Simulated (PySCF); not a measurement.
# H···C2H4···Li: magnetic exchange

Aim: compute the magnetic exchange of H···C2H4···Li.

Computed with PySCF 2.14.0 and routines of our own; the level stands in each step. Atoms count from 0.

## (1) The system as given

8 atoms, charge 0, high-spin multiplicity 3; geometry from: GFN2-xTB fragments, placed rigidly.

The system (radical pair across a spacer): H···C2H4···Li. The radical centres are 6.81 Å apart, face to face; the spin sites are atom 0 (1 unpaired) and atom 1 (1 unpaired).

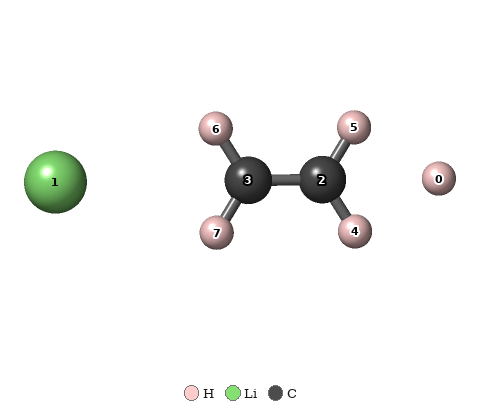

The starting geometry (hydrogen pink, lithium green, carbon dark grey); sticks join atoms by distance alone.

## (2) Magnetic exchange: CASSCF and SC-NEVPT2/def2-TZVP (2,2)

Job settings and geometry (Å):

```
{"job": {"kind": "cas", "basis": "def2-TZVP", "active": "magnetic", "zfs": true}, "charge": 0, "high_spin_multiplicity": 3, "spin_sites": [[[0], 1], [[1], 1]]}
H      0.000000    -0.000000    -2.897500
Li     0.000000    -0.000000     3.916000
C      0.000400     0.000200    -0.827900
C      0.000200     0.000200     0.488400
H      0.000600    -0.914100    -1.398700
H     -0.000900     0.913800    -1.399500
H      0.000600     0.913900     1.060000
H     -0.000800    -0.914000     1.059200
```

Method: CASSCF and SC-NEVPT2/def2-TZVP spin states, gas phase.

Launch:

```bash
> OMP_NUM_THREADS=1 python exch_run.py task.json out
```

The driver reads the jobs from task.json and runs them one after another.

Output:

```text
start orbitals: natural orbitals of the high-spin HF determinant (converged)
active space: 2 electrons in 2 orbitals, 9 closed; orbitals optimised for multiplicities 3 1
macro   0  E = -85.9720513961  dE =  0.000e+00  |g| = 8.646e-03
macro   1  E = -85.9720742937  dE = -2.290e-05  |g| = 2.428e-03
macro   2  E = -85.9720767575  dE = -2.464e-06  |g| = 6.318e-04
macro   3  E = -85.9720768237  dE = -6.623e-08  |g| = 1.656e-04
CASSCF converged, mean energy = -85.9720768237
2S+1 = 3  root 0  E(CAS) = -85.97203552  E(NEVPT2) = -86.33003279  occupations 1.000 1.000
2S+1 = 1  root 0  E(CAS) = -85.97211813  E(NEVPT2) = -86.33015148  occupations 1.035 0.965
2S+1 = 1  root 1  E(CAS) = -85.70600546  E(NEVPT2) = -86.19838881  occupations 2.000 0.000
2S+1 = 1  root 2  E(CAS) = -85.52527892  E(NEVPT2) = -85.96926516  occupations 2.000 0.000
D(spin-spin) = -0.0077 cm-1, E/D = 0.003
D(spin-orbit) = 0.0000 cm-1, D(total) = -0.0077 cm-1, E/D = 0.003
```

It took 1.1 s on 1 thread of AMD EPYC 9R45, shared host.

In short:

| quantity | value |
| --- | --- |
| J (CASSCF) | -9 cm⁻¹ |
| J (NEVPT2) | -13 cm⁻¹ |
| low less high spin (NEVPT2) | -0.1 kcal/mol |
| diradical index y0 | 0.96 |
| zero-field D | -0.008 cm⁻¹ |

Mulliken spin populations of the high-spin state:

```csv
atom,value (e)
H0,1.01
Li1,1.01
C2,-0.01
C3,-0.01
H4,0.00
H5,0.00
H6,0.00
H7,0.00
```

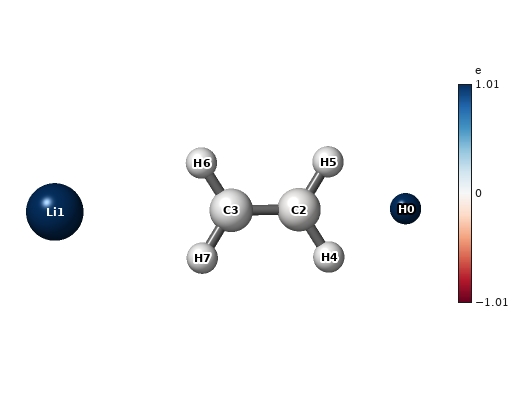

Mulliken spin populations of the high-spin state, as colours on the atoms.

## (3) Magnetic exchange: HF/def2-TZVP

Settings changed since step 2:

```diff
@@ -1,2 +1,2 @@
-{"job": {"kind": "cas", "basis": "def2-TZVP", "active": "magnetic", "zfs": true}, "charge": 0, "high_spin_multiplicity": 3, "spin_sites": [[[0], 1], [[1], 1]]}
+{"job": {"kind": "bs", "xc": "HF", "basis": "def2-TZVP", "rks": true}, "charge": 0, "high_spin_multiplicity": 3, "spin_sites": [[[0], 1], [[1], 1]]}
 H      0.000000    -0.000000    -2.897500
```

Level: HF/def2-TZVP high-spin, broken-symmetry and restricted single points, gas phase.

Output:

```text
high-spin state, multiplicity 3
final grid: 60128 points
cycle   1  E = -85.9270056123  dE =  7.581e-02  |g| = 1.978e-01  |ddm| = 1.400e+00
cycle   2  E = -85.9662254046  dE = -3.922e-02  |g| = 6.578e-02  |ddm| = 3.440e-01
cycle   3  E = -85.9718373606  dE = -5.612e-03  |g| = 2.159e-02  |ddm| = 2.041e-01
cycle   4  E = -85.9723631857  dE = -5.258e-04  |g| = 6.874e-03  |ddm| = 5.897e-02
cycle   5  E = -85.9724546260  dE = -9.144e-05  |g| = 2.284e-03  |ddm| = 3.250e-02
cycle   6  E = -85.9724667684  dE = -1.214e-05  |g| = 1.009e-03  |ddm| = 1.313e-02
cycle   7  E = -85.9724694049  dE = -2.636e-06  |g| = 6.650e-04  |ddm| = 4.244e-03
cycle   8  E = -85.9724712722  dE = -1.867e-06  |g| = 5.326e-04  |ddm| = 2.910e-03
cycle   9  E = -85.9724732985  dE = -2.026e-06  |g| = 4.823e-04  |ddm| = 2.673e-03
cycle  10  E = -85.9724747442  dE = -1.446e-06  |g| = 4.692e-04  |ddm| = 1.441e-03
cycle  11  E = -85.9724804056  dE = -5.661e-06  |g| = 4.159e-04  |ddm| = 5.461e-03
cycle  12  E = -85.9724951497  dE = -1.474e-05  |g| = 1.908e-04  |ddm| = 2.260e-02
cycle  13  E = -85.9724964997  dE = -1.350e-06  |g| = 9.179e-05  |ddm| = 5.790e-03
cycle  14  E = -85.9724967793  dE = -2.796e-07  |g| = 2.863e-05  |ddm| = 3.448e-03
cycle  15  E = -85.9724967866  dE = -7.233e-09  |g| = 1.226e-05  |ddm| = 3.753e-04
converged SCF energy = -85.9724967866

broken-symmetry state, M_S = 0, start: spins of the second site flipped
final grid: 60128 points
cycle   1  E = -85.9724593347  dE = -4.478e-04  |g| = 6.628e-03  |ddm| = 3.233e-02
cycle   2  E = -85.9724974725  dE = -3.814e-05  |g| = 2.701e-03  |ddm| = 9.082e-03
cycle   3  E = -85.9725088125  dE = -1.134e-05  |g| = 1.211e-03  |ddm| = 5.670e-03
cycle   4  E = -85.9725143538  dE = -5.541e-06  |g| = 9.483e-04  |ddm| = 3.067e-03
cycle   5  E = -85.9725177093  dE = -3.356e-06  |g| = 8.961e-04  |ddm| = 1.666e-03
cycle   6  E = -85.9725229607  dE = -5.251e-06  |g| = 8.514e-04  |ddm| = 2.604e-03
cycle   7  E = -85.9725346424  dE = -1.168e-05  |g| = 7.823e-04  |ddm| = 6.009e-03
cycle   8  E = -85.9725581142  dE = -2.347e-05  |g| = 6.235e-04  |ddm| = 1.407e-02
cycle   9  E = -85.9725895360  dE = -3.142e-05  |g| = 2.917e-04  |ddm| = 3.791e-02
cycle  10  E = -85.9725890394  dE =  4.966e-07  |g| = 1.187e-04  |ddm| = 3.215e-03
cycle  11  E = -85.9725897361  dE = -6.967e-07  |g| = 4.588e-05  |ddm| = 6.324e-03
cycle  12  E = -85.9725897468  dE = -1.069e-08  |g| = 1.179e-05  |ddm| = 9.309e-04
cycle  13  E = -85.9725897486  dE = -1.731e-09  |g| = 5.779e-06  |ddm| = 3.813e-04
converged SCF energy = -85.9725897486

<S^2> high spin = 2.0080, broken symmetry = 1.0170
E(HS) - E(BS) = 20.40 cm-1
J_noodleman = -20.40 cm-1
J_unprojected = -10.20 cm-1
J_yamaguchi = -20.59 cm-1

restricted closed-shell singlet
final grid: 60128 points
cycle   1  E = -85.4086561232  dE =  2.981e-01  |g| = 5.425e-01  |ddm| = 2.092e+00
cycle   2  E = -85.5687570567  dE = -1.601e-01  |g| = 7.579e-01  |ddm| = 2.377e+00
cycle   3  E = -85.7560164348  dE = -1.873e-01  |g| = 3.502e-01  |ddm| = 8.161e-01
cycle   4  E = -85.8070978821  dE = -5.108e-02  |g| = 1.842e-01  |ddm| = 7.687e-01
cycle   5  E = -85.8416276687  dE = -3.453e-02  |g| = 3.597e-02  |ddm| = 8.804e-01
cycle   6  E = -85.8394905396  dE =  2.137e-03  |g| = 1.082e-01  |ddm| = 5.805e-01
cycle   7  E = -85.8419593168  dE = -2.469e-03  |g| = 8.888e-02  |ddm| = 7.149e-02
cycle   8  E = -85.8473192832  dE = -5.360e-03  |g| = 3.944e-03  |ddm| = 2.642e-01
cycle   9  E = -85.8473303784  dE = -1.110e-05  |g| = 4.929e-04  |ddm| = 1.828e-02
cycle  10  E = -85.8473306656  dE = -2.872e-07  |g| = 2.050e-04  |ddm| = 3.159e-03
cycle  11  E = -85.8473307028  dE = -3.722e-08  |g| = 1.581e-04  |ddm| = 1.072e-03
cycle  12  E = -85.8473307073  dE = -4.525e-09  |g| = 1.506e-04  |ddm| = 2.530e-04
cycle  13  E = -85.8473307216  dE = -1.428e-08  |g| = 4.945e-06  |ddm| = 6.138e-04
cycle  14  E = -85.8473307216  dE = -2.024e-11  |g| = 1.041e-06  |ddm| = 2.236e-05
converged SCF energy = -85.8473307216
```

It took 0.6 s on 1 thread of AMD EPYC 9R45, shared host; peak memory 0.26 GiB.

In short:

```
                                                                           quantity          value
                                                                      J (Yamaguchi)       -21 cm⁻¹
                                                      low less high spin, projected  -0.1 kcal/mol
closed shell less high spin (no spin gap: the broken-symmetry state lies far lower)  78.5 kcal/mol
```

## (4) Magnetic exchange: BHandHLYP/def2-TZVP

Settings changed since step 3:

```diff
@@ -1,2 +1,2 @@
-{"job": {"kind": "bs", "xc": "HF", "basis": "def2-TZVP", "rks": true}, "charge": 0, "high_spin_multiplicity": 3, "spin_sites": [[[0], 1], [[1], 1]]}
+{"job": {"kind": "bs", "xc": "BHandHLYP", "grid": 1, "basis": "def2-TZVP", "rks": true}, "charge": 0, "high_spin_multiplicity": 3, "spin_sites": [[[0], 1], [[1], 1]]}
 H      0.000000    -0.000000    -2.897500
```

With the program's defaults for keys left out, this is: BHandHLYP/def2-TZVP high-spin, broken-symmetry and restricted single points, gas phase.

Output:

```text
high-spin state, multiplicity 3
final grid: 27808 points
cycle   1  E = -86.5294058880  dE = -6.374e-03  |g| = 3.104e-02  |ddm| = 1.642e-01
cycle   2  E = -86.5297537517  dE = -3.479e-04  |g| = 2.235e-02  |ddm| = 4.732e-02
cycle   3  E = -86.5300322503  dE = -2.785e-04  |g| = 3.547e-03  |ddm| = 1.731e-02
cycle   4  E = -86.5300708185  dE = -3.857e-05  |g| = 2.295e-03  |ddm| = 1.198e-02
cycle   5  E = -86.5300945692  dE = -2.375e-05  |g| = 1.787e-03  |ddm| = 7.647e-03
cycle   6  E = -86.5301103706  dE = -1.580e-05  |g| = 1.142e-03  |ddm| = 6.088e-03
cycle   7  E = -86.5301189151  dE = -8.545e-06  |g| = 3.796e-04  |ddm| = 5.935e-03
cycle   8  E = -86.5301200351  dE = -1.120e-06  |g| = 8.297e-05  |ddm| = 3.039e-03
cycle   9  E = -86.5301200788  dE = -4.366e-08  |g| = 1.641e-05  |ddm| = 8.245e-04
cycle  10  E = -86.5301200801  dE = -1.367e-09  |g| = 2.263e-06  |ddm| = 1.553e-04
converged SCF energy = -86.5301200801

broken-symmetry state, M_S = 0, start: spins of the second site flipped
final grid: 27808 points
cycle   1  E = -86.5302131780  dE = -5.194e-04  |g| = 4.890e-03  |ddm| = 7.283e-02
cycle   2  E = -86.5302427020  dE = -2.952e-05  |g| = 1.542e-03  |ddm| = 1.418e-02
cycle   3  E = -86.5302471890  dE = -4.487e-06  |g| = 5.563e-04  |ddm| = 6.043e-03
cycle   4  E = -86.5302478269  dE = -6.379e-07  |g| = 4.402e-04  |ddm| = 1.141e-03
cycle   5  E = -86.5302482475  dE = -4.206e-07  |g| = 2.283e-04  |ddm| = 8.114e-04
cycle   6  E = -86.5302484780  dE = -2.305e-07  |g| = 1.706e-04  |ddm| = 5.716e-04
cycle   7  E = -86.5302486564  dE = -1.784e-07  |g| = 7.494e-05  |ddm| = 7.091e-04
cycle   8  E = -86.5302487041  dE = -4.769e-08  |g| = 1.536e-05  |ddm| = 5.018e-04
cycle   9  E = -86.5302487053  dE = -1.250e-09  |g| = 3.542e-06  |ddm| = 8.549e-05
converged SCF energy = -86.5302487053

<S^2> high spin = 2.0010, broken symmetry = 0.9990
E(HS) - E(BS) = 28.23 cm-1
J_noodleman = -28.23 cm-1
J_unprojected = -14.11 cm-1
J_yamaguchi = -28.17 cm-1

restricted closed-shell singlet
final grid: 27808 points
cycle   1  E = -85.9013661430  dE =  4.006e-01  |g| = 6.781e-01  |ddm| = 2.471e+00
cycle   2  E = -85.8906170147  dE =  1.075e-02  |g| = 1.143e+00  |ddm| = 3.002e+00
cycle   3  E = -86.3218968772  dE = -4.313e-01  |g| = 3.996e-01  |ddm| = 1.233e+00
cycle   4  E = -86.3919115168  dE = -7.001e-02  |g| = 2.312e-01  |ddm| = 8.540e-01
cycle   5  E = -86.0686043820  dE =  3.233e-01  |g| = 4.534e-01  |ddm| = 2.108e+00
cycle   6  E = -86.2305657516  dE = -1.620e-01  |g| = 4.575e-01  |ddm| = 6.716e-01
cycle   7  E = -86.0675849417  dE =  1.630e-01  |g| = 4.727e-01  |ddm| = 6.706e-01
cycle   8  E = -86.0972948242  dE = -2.971e-02  |g| = 4.656e-01  |ddm| = 1.685e-01
cycle   9  E = -86.0790026693  dE =  1.829e-02  |g| = 4.758e-01  |ddm| = 1.209e-01
cycle  10  E = -86.1078652324  dE = -2.886e-02  |g| = 4.719e-01  |ddm| = 1.565e-01
cycle  11  E = -86.2301028538  dE = -1.222e-01  |g| = 4.633e-01  |ddm| = 4.930e-01
cycle  12  E = -86.3102931539  dE = -8.019e-02  |g| = 4.078e-01  |ddm| = 2.823e-01
cycle  13  E = -86.3482077456  dE = -3.791e-02  |g| = 3.628e-01  |ddm| = 1.702e+00
cycle  14  E = -86.4509121652  dE = -1.027e-01  |g| = 1.508e-01  |ddm| = 1.374e+00
cycle  15  E = -86.4634630995  dE = -1.255e-02  |g| = 5.951e-02  |ddm| = 4.807e-01
cycle  16  E = -86.4656764310  dE = -2.213e-03  |g| = 3.203e-02  |ddm| = 2.078e-01
cycle  17  E = -86.4664619264  dE = -7.855e-04  |g| = 5.505e-03  |ddm| = 5.724e-02
cycle  18  E = -86.4664842116  dE = -2.229e-05  |g| = 1.048e-03  |ddm| = 1.394e-02
cycle  19  E = -86.4664850424  dE = -8.308e-07  |g| = 2.414e-04  |ddm| = 1.786e-03
cycle  20  E = -86.4664850888  dE = -4.640e-08  |g| = 2.521e-05  |ddm| = 6.324e-04
cycle  21  E = -86.4664850892  dE = -3.236e-10  |g| = 1.416e-05  |ddm| = 8.868e-05
converged SCF energy = -86.4664850892
```

Wall time 2.7 s (1 thread of AMD EPYC 9R45, shared host); peak memory 0.32 GiB.

From this job:

```csv
quantity,value
J (Yamaguchi),-28 cm⁻¹
"low less high spin, projected",-0.2 kcal/mol
closed shell less high spin (no spin gap: the broken-symmetry state lies far lower),39.9 kcal/mol
```

## (5) Magnetic exchange: MN15/LANL2DZ, grid 4

Settings changed since step 4:

```diff
@@ -1,2 +1,2 @@
-{"job": {"kind": "bs", "xc": "BHandHLYP", "grid": 1, "basis": "def2-TZVP", "rks": true}, "charge": 0, "high_spin_multiplicity": 3, "spin_sites": [[[0], 1], [[1], 1]]}
+{"job": {"kind": "bs", "xc": "MN15", "basis": "LANL2DZ", "rks": true, "grid": 4, "x2c": false}, "charge": 0, "high_spin_multiplicity": 3, "spin_sites": [[[0], 1], [[1], 1]]}
 H      0.000000    -0.000000    -2.897500
```

With the program's defaults for keys left out, this is: MN15/LANL2DZ high-spin, broken-symmetry and restricted single points, gas phase.

Output:

```text
high-spin state, multiplicity 3
coarse grid: 27808 points
cycle   1  E = -86.4039113529  dE =  9.538e-02  |g| = 1.395e-01  |ddm| = 1.772e+00
cycle   2  E = -86.4145395986  dE = -1.063e-02  |g| = 9.038e-02  |ddm| = 4.912e-01
cycle   3  E = -86.4203192879  dE = -5.780e-03  |g| = 1.887e-02  |ddm| = 1.766e-01
cycle   4  E = -86.4206232710  dE = -3.040e-04  |g| = 7.718e-03  |ddm| = 5.381e-02
cycle   5  E = -86.4206679788  dE = -4.471e-05  |g| = 4.000e-03  |ddm| = 2.184e-02
cycle   6  E = -86.4206787332  dE = -1.075e-05  |g| = 6.241e-04  |ddm| = 5.808e-03
cycle   7  E = -86.4206794968  dE = -7.636e-07  |g| = 2.082e-04  |ddm| = 5.486e-03
final grid: 163248 points
cycle   8  E = -86.4207615352  dE = -1.240e-06  |g| = 5.768e-04  |ddm| = 1.466e-02
cycle   9  E = -86.4207620412  dE = -5.060e-07  |g| = 4.860e-04  |ddm| = 9.417e-03
cycle  10  E = -86.4207625537  dE = -5.125e-07  |g| = 1.442e-04  |ddm| = 3.511e-03
cycle  11  E = -86.4207625680  dE = -1.423e-08  |g| = 7.865e-06  |ddm| = 3.604e-04
cycle  12  E = -86.4207625682  dE = -2.000e-10  |g| = 4.243e-06  |ddm| = 5.371e-05
converged SCF energy = -86.4207625682

broken-symmetry state, M_S = 0, start: spins of the second site flipped
final grid: 163248 points
cycle   1  E = -86.4208689911  dE = -4.818e-04  |g| = 3.575e-03  |ddm| = 8.131e-02
cycle   2  E = -86.4208869474  dE = -1.796e-05  |g| = 1.038e-03  |ddm| = 1.454e-02
cycle   3  E = -86.4208879819  dE = -1.035e-06  |g| = 8.592e-04  |ddm| = 6.142e-03
cycle   4  E = -86.4208886389  dE = -6.570e-07  |g| = 2.200e-04  |ddm| = 2.080e-03
cycle   5  E = -86.4208886881  dE = -4.921e-08  |g| = 9.792e-05  |ddm| = 9.257e-04
cycle   6  E = -86.4208887128  dE = -2.470e-08  |g| = 3.018e-05  |ddm| = 5.161e-04
cycle   7  E = -86.4208887182  dE = -5.340e-09  |g| = 1.215e-05  |ddm| = 1.733e-04
converged SCF energy = -86.4208887182

<S^2> high spin = 2.0008, broken symmetry = 0.9993
E(HS) - E(BS) = 27.69 cm-1
J_noodleman = -27.69 cm-1
J_unprojected = -13.84 cm-1
J_yamaguchi = -27.64 cm-1

restricted closed-shell singlet
final grid: 163248 points
cycle   1  E = -85.8301296111  dE =  3.650e-01  |g| = 6.254e-01  |ddm| = 2.159e+00
cycle   2  E = -85.7993158284  dE =  3.081e-02  |g| = 1.101e+00  |ddm| = 2.758e+00
cycle   3  E = -86.2095516209  dE = -4.102e-01  |g| = 3.604e-01  |ddm| = 1.262e+00
cycle   4  E = -86.2727177871  dE = -6.317e-02  |g| = 2.264e-01  |ddm| = 1.075e+00
cycle   5  E = -86.0031422588  dE =  2.696e-01  |g| = 3.892e-01  |ddm| = 2.585e+00
cycle   6  E = -86.3331708637  dE = -3.300e-01  |g| = 2.410e-01  |ddm| = 1.460e+00
cycle   7  E = -86.0312756022  dE =  3.019e-01  |g| = 4.215e-01  |ddm| = 1.306e+00
cycle   8  E = -86.0651940305  dE = -3.392e-02  |g| = 4.237e-01  |ddm| = 1.440e-01
cycle   9  E = -86.0417764585  dE =  2.342e-02  |g| = 4.237e-01  |ddm| = 1.060e-01
cycle  10  E = -86.1244479143  dE = -8.267e-02  |g| = 4.334e-01  |ddm| = 3.304e-01
cycle  11  E = -86.1510953002  dE = -2.665e-02  |g| = 4.334e-01  |ddm| = 1.005e-01
cycle  12  E = -86.1377158764  dE =  1.338e-02  |g| = 4.340e-01  |ddm| = 5.072e-02
cycle  13  E = -86.3655204607  dE = -2.278e-01  |g| = 1.003e-01  |ddm| = 1.426e+00
cycle  14  E = -86.2962145719  dE =  6.931e-02  |g| = 3.065e-01  |ddm| = 9.220e-01
cycle  15  E = -86.3749488109  dE = -7.873e-02  |g| = 5.183e-03  |ddm| = 7.061e-01
cycle  16  E = -86.3749486217  dE =  1.892e-07  |g| = 4.762e-03  |ddm| = 7.385e-03
cycle  17  E = -86.3749665925  dE = -1.797e-05  |g| = 5.520e-04  |ddm| = 1.203e-02
cycle  18  E = -86.3749668070  dE = -2.144e-07  |g| = 4.918e-05  |ddm| = 1.294e-03
cycle  19  E = -86.3749668015  dE =  5.443e-09  |g| = 9.261e-05  |ddm| = 3.061e-04
converged SCF energy = -86.3749668015
```

Wall time 7.4 s (1 thread of AMD EPYC 9R45, shared host); peak memory 0.39 GiB.

From this job:

```csv
quantity,value
J (Yamaguchi),-28 cm⁻¹
"low less high spin, projected",-0.2 kcal/mol
closed shell less high spin (no spin gap: the broken-symmetry state lies far lower),28.7 kcal/mol
```

## (6) Spin gaps side by side

J for H = −2J S1·S2; the gap is low spin less high spin (projected; unprojected where the broken-symmetry state collapsed; or NEVPT2):

```csv
step,level,geometry,J (cm⁻¹),gap (kcal/mol),time
2,"CASSCF and SC-NEVPT2/def2-TZVP (2,2)",one,-13,-0.1,1.1 s
3,HF/def2-TZVP,one,-21,-0.1,0.6 s
4,BHandHLYP/def2-TZVP,one,-28,-0.2,2.7 s
5,"MN15/LANL2DZ, grid 4",one,-28,-0.2,7.4 s
```

CASSCF times leave out a start SCF that an earlier step had already made.

## (7) Outcome

| quantity | value |
| --- | --- |
| J (CASSCF) (step 2, CASSCF and SC-NEVPT2/def2-TZVP (2,2)) | -9 cm⁻¹ |
| J (NEVPT2) (step 2, CASSCF and SC-NEVPT2/def2-TZVP (2,2)) | -13 cm⁻¹ |
| low less high spin (NEVPT2) (step 2, CASSCF and SC-NEVPT2/def2-TZVP (2,2)) | -0.1 kcal/mol |
| diradical index y0 (step 2, CASSCF and SC-NEVPT2/def2-TZVP (2,2)) | 0.96 |
| J | -28 (BHandHLYP/def2-TZVP) to -13 cm⁻¹ (CASSCF and SC-NEVPT2/def2-TZVP (2,2)) |

What this shows: The levels with a meaningful J put the low-spin state lower (antiferromagnetic coupling), from -28 to -13 cm⁻¹.
